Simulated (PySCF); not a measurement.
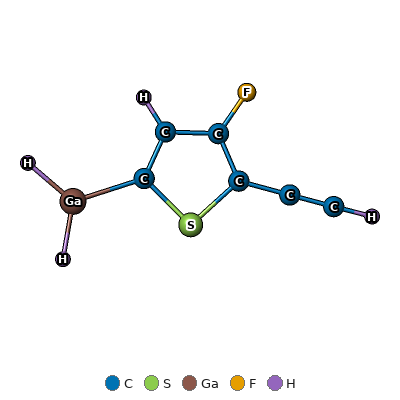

Geometry used (C₆H₄FGaS, SMILES C#Cc1s[c]([GaH2])cc1F, singlet).

Vertical TDDFT excitations, ωB97X-D/def2-SVPD with PySCF 2.14.0, at a GFN2-xTB geometry (no frequency check), gas phase.

Predict the low-lying singlet excitations and the spectrum.

Answer. The lowest singlet lies at 4.35 eV (285 nm, f = 0.384); the brightest of the first 8 is S1 at 4.35 eV (285 nm), f = 0.384, mainly HOMO → LUMO (91 %). No singlet lies below 3.1 eV (beyond 400 nm), so at this level no vertical transition falls in the visible.


```csv
state,E (eV),λ (nm),f,main character
S1,4.35,285,0.384,HOMO → LUMO (91 %)
S2,4.89,254,0.035,HOMO−1 → LUMO (90 %)
S3,5.23,237,0.000,HOMO−2 → LUMO (68 %)
S4,5.41,229,0.000,HOMO−3 → LUMO (78 %)
S5,5.47,227,0.000,HOMO → LUMO+3 (56 %)
S6,5.67,219,0.044,HOMO → LUMO+1 (74 %)
S7,5.77,215,0.004,HOMO−4 → LUMO (64 %)
S8,6.14,202,0.001,HOMO−1 → LUMO+3 (28 %)
```

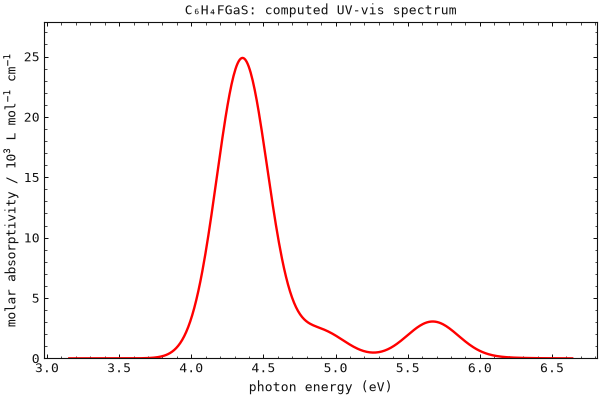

Only the first 8 singlet excitations are included; each is broadened by a Gaussian of 1/e half-width 0.25 eV.

Known limits of this run: the tight-binding geometry is rougher than a DFT one and adds to the error; core orbitals are frozen in the response.

Run time: the TDDFT wB97X-D/def2-SVPD run behind this (13 atoms in its input) took 29 s (wall time) on one thread of AMD EPYC 9R45, with a peak memory of 1.1 GiB. The host was shared, so the time is rough.
